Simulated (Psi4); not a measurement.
# CCD/6-31G (Cholesky decomposition, Cholesky for correlation) run of C2H3O+ (SMILES CC#[O+])

Aim: the energy difference between two shapes of C2H3O+ at CCD/6-31G (Cholesky decomposition, Cholesky for correlation), from 2 runs. The job is set up through a Python script.

The calculation is run with Psi4 1.11.

2 further runs of the same task are left out: 2 set aside as unsound or not needed.

### Step 1. The molecule

C2H3O+: 6 atoms, total charge +1, spin state singlet. As SMILES, `CC#[O+]`. Geometry: relaxed at PBE0-D4/def2-TZVP.

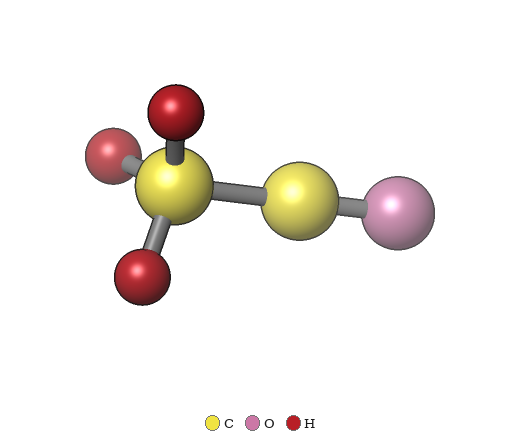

The structure, seen from a chosen angle (carbon yellow, oxygen pink, hydrogen red).

### Step 2. The energy at CCD/6-31G (Cholesky decomposition, Cholesky for correlation)

Contents of run.py:

```python
import psi4

psi4.set_memory(1600000000)
psi4.set_num_threads(1)
psi4.core.set_output_file('run.log', False)

geom = psi4.geometry("""
1 1
C     -0.321600     0.308400    -0.192600
C      0.617700    -0.592600     0.370000
O      1.353900    -1.298000     0.810700
H     -0.073700     0.447100    -1.253200
H     -1.324100    -0.126000    -0.083500
H     -0.252100     1.261200     0.348500
""")

options = {'basis': '6-31G', 'freeze_core': True, 'cc_type': 'cd', 'scf_type': 'cd'}
psi4.set_options(options)

result, w = psi4.energy("ccd", return_wfn=True)
print('E =', round(result, 9))
for k, v in sorted(psi4.core.scalar_variables().items()):
    print(f'{k:45s} {v:18.10f}')
```

On the command line:

```bash
python run.py
```

run.log:

```text
[...]
  Running in c1 symmetry.
[...]
  Nuclear repulsion =   64.708135160100070
[...]
  Multiplicity = 1
[...]
  Nalpha       = 11
  Nbeta        = 11
[...]
    Number of basis functions: 33
[...]
   @RHF iter   1:  -151.87521160923527   -2.08561e-01   1.25496e-02 DIIS/ADIIS
[...]
   @RHF iter  11:  -151.97000866182029   -8.81073e-13   4.79310e-09 DIIS
[...]
    Orbital Energies [Eh]
    ---------------------
    Doubly Occupied:
       1A    -21.004256     2A    -11.745318     3A    -11.546826
       4A     -1.874050     5A     -1.360958     6A     -1.068663
       7A     -0.968926     8A     -0.968852     9A     -0.965022
      10A     -0.844638    11A     -0.844610
[...]
  @RHF Final Energy:  -151.97000866182029
   => Energetics <=
    Nuclear Repulsion Energy =             64.7081351601000705
    One-Electron Energy =                -326.9720482619260906
    Two-Electron Energy =                 110.2939044400057185
    Total Energy =                       -151.9700086618202874
[...]
 Multipole Moments:
 ------------------------------------------------------------------------------------
     Multipole            Electronic (a.u.)      Nuclear  (a.u.)        Total (a.u.)
 ------------------------------------------------------------------------------------
 L = 1.  Multiply by 2.5417464519 to convert [e a0] to [Debye]
 Dipole X            :          2.1417361           -3.0822134           -0.9404772
 Dipole Y            :         -2.0541453            2.9556645            0.9015193
 Dipole Z            :          1.2827421           -1.8458973           -0.5631552
 Magnitude           :                                                    1.4192879
[...]
	CD-MP2 Total Energy (a.u.)         :  -152.27939402794695
[...]
```

On the terminal:

```text
E = -152.281729847
CCD CORRELATION ENERGY                             -0.3117211854
CCD DOUBLES ENERGY                                 -0.3117211854
CCD SINGLES ENERGY                                  0.0000000000
CCD TOTAL ENERGY                                 -152.2817298472
CURRENT CORRELATION ENERGY                         -0.3117211854
CURRENT ENERGY                                   -152.2817298472
CURRENT REFERENCE ENERGY                         -151.9700086618
DD SOLVATION ENERGY                                 0.0000000000
HF KINETIC ENERGY                                 151.9598621522
HF POTENTIAL ENERGY                              -303.9298708140
HF TOTAL ENERGY                                  -151.9700086618
HF VIRIAL RATIO                                     2.0000667710
MP2 CORRELATION ENERGY                             -0.3093853661
MP2 DOUBLES ENERGY                                 -0.3093853661
MP2 SINGLES ENERGY                                  0.0000000000
MP2 TOTAL ENERGY                                 -152.2793940279
NAUX (SCF)                                        134.0000000000
NUCLEAR REPULSION ENERGY                           64.7081351601
ONE-ELECTRON ENERGY                              -326.9720482619
PCM POLARIZATION ENERGY                             0.0000000000
PE ENERGY                                           0.0000000000
SCF ITERATION ENERGY                             -151.9700086618
SCF ITERATIONS                                     11.0000000000
SCF TOTAL ENERGY                                 -151.9700086618
SCS(N)-MP2 CORRELATION ENERGY                     151.2674763309
SCS(N)-MP2 TOTAL ENERGY                            -0.7025323309
SCS-MP2 CORRELATION ENERGY                        152.2222953893
SCS-MP2 TOTAL ENERGY                                0.2522867274
SOS-MP2 CORRELATION ENERGY                        151.9826415393
SOS-MP2 TOTAL ENERGY                                0.0126328774
TWO-ELECTRON ENERGY                               110.2939044400
```

Run time: 1.4 s. Hardware: 1 thread of Intel Xeon 6975P-C (Granite Rapids), shared host; peak memory 0.19 GiB.

### Step 3. The distorted shape at the same level

Contents of calc.py:

```python
import psi4

psi4.set_memory('1600 MB')
psi4.set_num_threads(1)
psi4.core.set_output_file('c2h3o.out', False)

geom = psi4.geometry("""
1 1
C     -0.355226     0.297289    -0.189454
C      0.584169    -0.569369     0.350605
O      1.375263    -1.323246     0.815964
H     -0.069441     0.428203    -1.277132
H     -1.332086    -0.127787    -0.120424
H     -0.260084     1.270863     0.323287
""")

options = {'basis': '6-31G', 'reference': 'rhf', 'freeze_core': True, 'cc_type': 'cd', 'scf_type': 'cd'}
psi4.set_options(options)

energy_value = psi4.energy("ccd")
print('E =', round(energy_value, 9))
```

On the command line:

```bash
python calc.py
```

c2h3o.out:

```text
[...]
  Running in c1 symmetry.
[...]
  Nuclear repulsion =   63.317740231741205
[...]
  Multiplicity = 1
[...]
  Nalpha       = 11
  Nbeta        = 11
[...]
    Number of basis functions: 33
[...]
   @RHF iter   1:  -151.84547403295738   -3.17783e-01   1.33212e-02 DIIS/ADIIS
[...]
   @RHF iter  12:  -151.95273516359026   -2.54659e-11   8.76501e-09 DIIS
[...]
    Orbital Energies [Eh]
    ---------------------
    Doubly Occupied:
       1A    -20.999930     2A    -11.762220     3A    -11.552046
       4A     -1.809048     5A     -1.382870     6A     -1.058056
       7A     -0.965597     8A     -0.948447     9A     -0.942970
      10A     -0.844522    11A     -0.830095
[...]
  @RHF Final Energy:  -151.95273516359026
   => Energetics <=
    Nuclear Repulsion Energy =             63.3177402317412046
    One-Electron Energy =                -324.3493498528324039
    Two-Electron Energy =                 109.0788744575009446
    Total Energy =                       -151.9527351635902619
[...]
 Multipole Moments:
 ------------------------------------------------------------------------------------
     Multipole            Electronic (a.u.)      Nuclear  (a.u.)        Total (a.u.)
 ------------------------------------------------------------------------------------
 L = 1.  Multiply by 2.5417464519 to convert [e a0] to [Debye]
 Dipole X            :          2.0112598           -3.0619177           -1.0506579
 Dipole Y            :         -1.9266997            2.9628589            1.0361593
 Dipole Z            :          1.2436987           -1.9136229           -0.6699243
 Magnitude           :                                                    1.6205883
[...]
	CD-MP2 Total Energy (a.u.)         :  -152.27948922042305
[...]
```

Standard output:

```text
E = -152.275221656
```

Wall time 1.6 s (1 thread of Intel Xeon 6975P-C (Granite Rapids), shared host); peak memory 0.19 GiB.

### Step 4. Summary of results

At CCD/6-31G (Cholesky decomposition, Cholesky for correlation), 3 core orbitals frozen:

```
                                                    quantity          value
                                   first shape: total energy  -152.28173 Eh
            first shape: HOMO energy (Hartree–Fock orbitals)      -22.98 eV
            first shape: LUMO energy (Hartree–Fock orbitals)       -4.05 eV
          first shape: HOMO–LUMO gap (Hartree–Fock orbitals)       18.94 eV
    first shape: correlation energy (3 core orbitals frozen)     -311.7 mEh
                               distorted shape: total energy  -152.27522 Eh
        distorted shape: HOMO energy (Hartree–Fock orbitals)      -22.59 eV
        distorted shape: LUMO energy (Hartree–Fock orbitals)       -4.82 eV
      distorted shape: HOMO–LUMO gap (Hartree–Fock orbitals)       17.77 eV
distorted shape: correlation energy (3 core orbitals frozen)     -322.5 mEh
                      energy change with the atoms displaced       0.177 eV
```

**Reading.** With the atoms displaced the energy rises by 0.18 eV (4.1 kcal/mol). The first shape isn't relaxed at this level, so the change isn't measured from a minimum.
